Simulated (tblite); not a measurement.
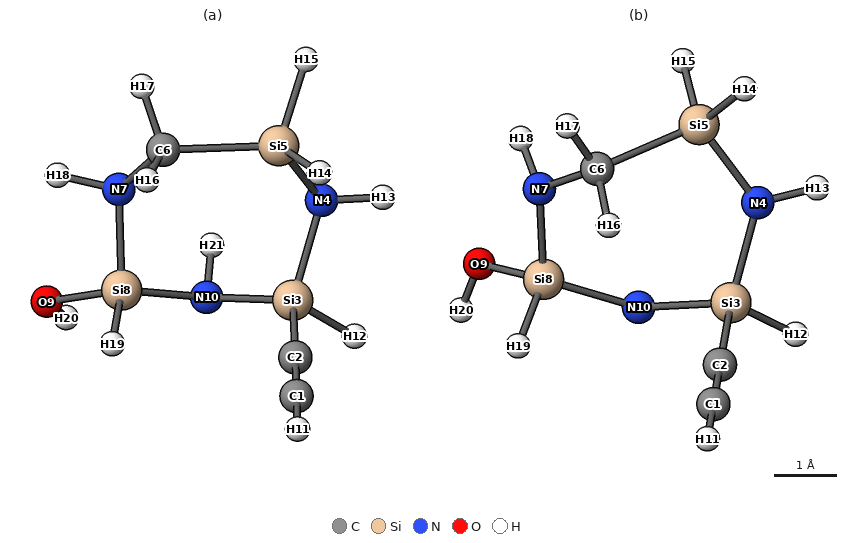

The structure of C$_{3}$H$_{11}$N$_{3}$OSi$_{3}$ before (left) and after (right) a relaxation, at one scale.

Style: ball-and-stick. Shown at a tilt.

Theory: GFN2-xTB geometry optimisation, gas phase in tblite 0.8.0. 

Q: What changed between the two?

A: The atom that moves furthest after the best rigid fit is H14 (1.39 Å). By element the largest moves are H 1.39 Å, O 0.67 Å, N 0.50 Å, C 0.46 Å, Si 0.38 Å. Among the contacts that change: Si3–Si5 2.851 → 3.153 Å, Si8–N10 1.652 → 1.741 Å, Si3–N4 1.691 → 1.744 Å, Si3–N10 1.676 → 1.724 Å. Bond angles that change, for instance: Si3–N4–Si5 114.1° → 130.5°, N7–Si8–N10 102.8° → 116.9°, C2–Si3–N10 120.3° → 107.3°. Among other motions, torsion angles change about Si8–O9 by about 70°, Si5–C6 by about 65°. The energy falls by 115.6 kJ/mol in 175 geometry steps. The run took 3.8 s on 1 thread of Arm Neoverse N1 (shared host).
